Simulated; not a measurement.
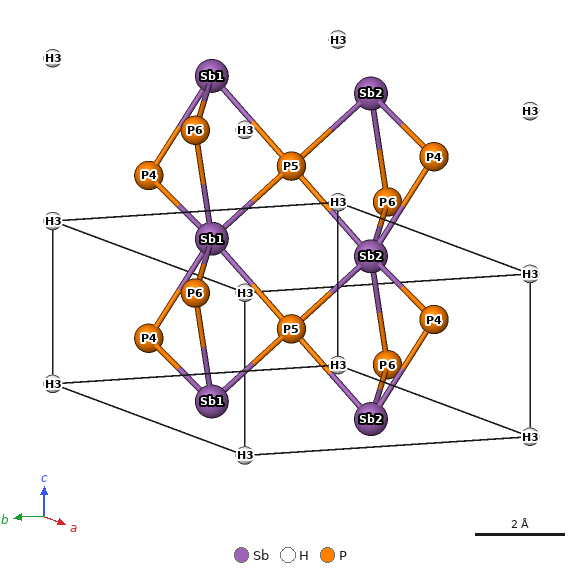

Starting structure of a crystal of Sb2P3H (a generated structure, set up in P6/mmm). A ball-and-stick model of the cell of the calculation, repeated 1 × 1 × 2 with one cell outlined, seen from a free direction.

Level of theory: DFT PBE, scalar-relativistic, plane waves, PAW.

Input file:
```yaml
crystal:
  lattice:
    - [6.5687276955, 0.0, 0.0]
    - [-3.2843638477, 5.6886850548, 0.0]
    - [0.0, 0.0, 3.8911299319]
  atoms:
    - { symbol: Sb, position: [0.3333333333, 0.6666666667, 0.0] }
    - { symbol: Sb, position: [0.6666666667, 0.3333333333, 0.0] }
    - { symbol: H, position: [0.0, 0.0, 0.0] }
    - { symbol: P, position: [0.5, 0.0, 0.5] }
    - { symbol: P, position: [0.5, 0.5, 0.5] }
    - { symbol: P, position: [0.0, 0.5, 0.5] }
basis:
  ecutwfc: 420
kpoints:
  mp_grid: { grid: [6, 6, 10] }
hamiltonian:
  xc: pbe
scf:
  occupations: { method: gaussian, width: 0.1 }
output:
  forces: true
  stress: true
  eigenvalues: true
relax:
  adjacent_minimum: "off"
  f_tol: 0.01
  max_steps: 80
  cell: { stress_tol: 0.05 }
```

Command:
```bash
dft run input.yaml --threads 1 --pin off --max-ram 2560MiB --backend cpu --events-out ev --progress --plain --runs-dir out
```

Question: Where does the relaxation end?

Answer: The atoms keep their places relative to the cell (all moves are under 0.005 Å). The drawn cell changes as follows: a = b 6.569 → 6.768 Å (+3.0 %), c 3.891 → 3.767 Å (−3.2 %); the volume changes by +2.8 %. Among the angles between lasting bonds that change: P4–Sb2–P4 91.5° → 87.9°, Sb1–P5–Sb1 91.5° → 87.9°, Sb1–P5–Sb2 88.5° → 92.1°. The space group stays P6/mmm (No. 191). The energy falls by 3.7 meV per atom in 4 accepted moves (6 points after the start). All forces vanish by symmetry, so only the cell relaxes. The pressure goes from 0.53 to 0.02 GPa. The line search rejected the trial step at point 4 of the run, counted from 0. At 1 point the geometry stayed and the basis and grid were re-selected for the new cell (energy shift of 0.2 meV per atom at most each time). The run took 2.8 min on 1 thread of Arm Neoverse N1, with other jobs on the host, peak memory 0.47 GiB.

Final geometry:

```
CELL_PARAMETERS angstrom
6.76774 0.00000 0.00000
-3.38387 5.86103 0.00000
0.00000 0.00000 3.76702
ATOMIC_POSITIONS crystal
Sb 0.33333 0.66667 0.00000
Sb 0.66667 0.33333 0.00000
H 0.00000 0.00000 0.00000
P 0.50000 0.00000 0.50000
P 0.50000 0.50000 0.50000
P 0.00000 0.50000 0.50000
```

The end point in the same view:

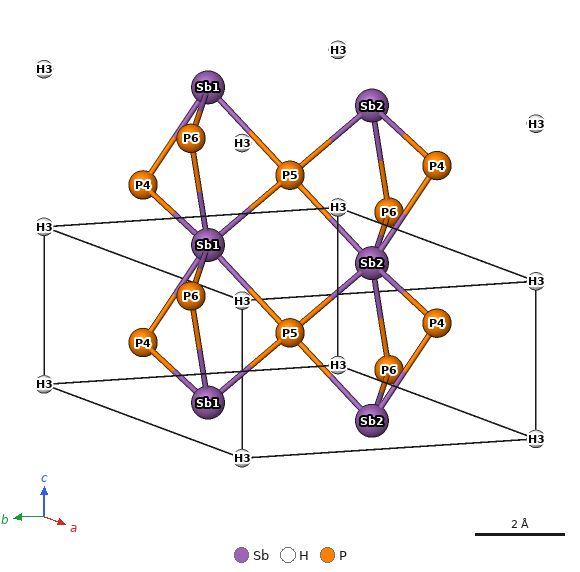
